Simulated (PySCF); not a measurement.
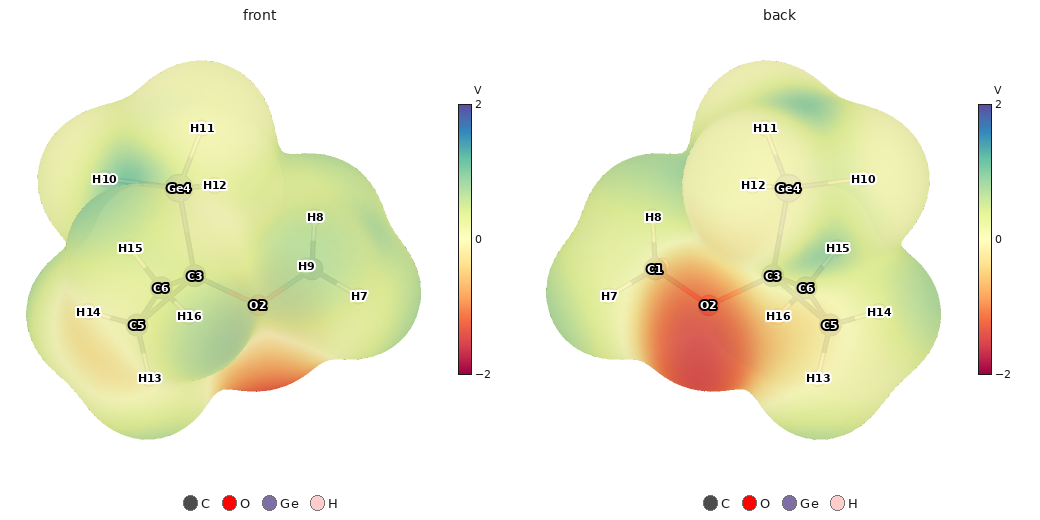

Figure. C$_{4}$H$_{10}$GeO (SMILES CO[C]1([GeH3])CC1). The molecular electrostatic potential painted on the density surface at 0.002 e/bohr³, seen from the front and from behind; the colour scale runs from red (negative) to blue (positive).

Geometry: GFN2-xTB.

Method: PySCF, CAM-B3LYP/def2-SVPD, SCF density, gas phase.

```yaml
atoms:
  - { symbol: C, position_ang: [1.9897, 0.6174, 0.2261] }
  - { symbol: O, position_ang: [1.1294, 0.1940, -0.8000] }
  - { symbol: C, position_ang: [-0.1444, -0.1550, -0.3329] }
  - { symbol: Ge, position_ang: [-1.2469, 1.3460, 0.3255] }
  - { symbol: C, position_ang: [-0.8086, -1.2673, -1.0864] }
  - { symbol: C, position_ang: [-0.3122, -1.5101, 0.3024] }
  - { symbol: H, position_ang: [2.9382, 0.8684, -0.2449] }
  - { symbol: H, position_ang: [1.5889, 1.5063, 0.7342] }
  - { symbol: H, position_ang: [2.1448, -0.1715, 0.9710] }
  - { symbol: H, position_ang: [-2.6948, 1.0014, 0.1813] }
  - { symbol: H, position_ang: [-1.0270, 1.6312, 1.7837] }
  - { symbol: H, position_ang: [-0.9708, 2.6027, -0.4332] }
  - { symbol: H, position_ang: [-0.2507, -1.7036, -1.9005] }
  - { symbol: H, position_ang: [-1.8745, -1.2111, -1.2568] }
  - { symbol: H, position_ang: [-1.0353, -1.6131, 1.1005] }
  - { symbol: H, position_ang: [0.5666, -2.1270, 0.4185] }
```

**Describe the electrostatic potential map.**

The most negative region (about −1.5 V, or −35 kcal/mol for a unit charge) lies over O2, the most positive (about +0.9 V, or +21 kcal/mol for a unit charge) over Ge4. O2 is a likely acceptor of a hydrogen bond.

Cost: the TDDFT CAM-B3LYP/def2-SVPD run behind this (16 atoms in its input) needed 2.5 min of wall time on one thread of Intel Xeon at 2.5 GHz, with a peak memory of 0.98 GiB. The host was shared, so the time is rough.
